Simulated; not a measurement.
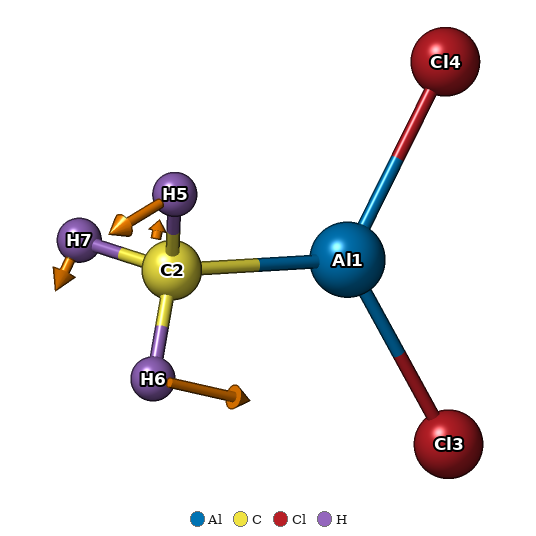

The arrows show one normal mode. Harmonic vibrations computed with RKS PBE0-D4/def2-TZVP at a stationary point of the same level.

Q: What kind of motion is it?

A: Mostly Al–C–H bending.

Q: At what wavenumber does it lie?

A: 722 cm⁻¹; it is mode 9 of 15 counted from the lowest.

The PBE0-D4/def2-TZVP vibrational analysis behind this needed 37 s of wall time on one NVIDIA H100 GPU, with 4 threads of AMD EPYC 7R13. Shared host and GPU; development build.
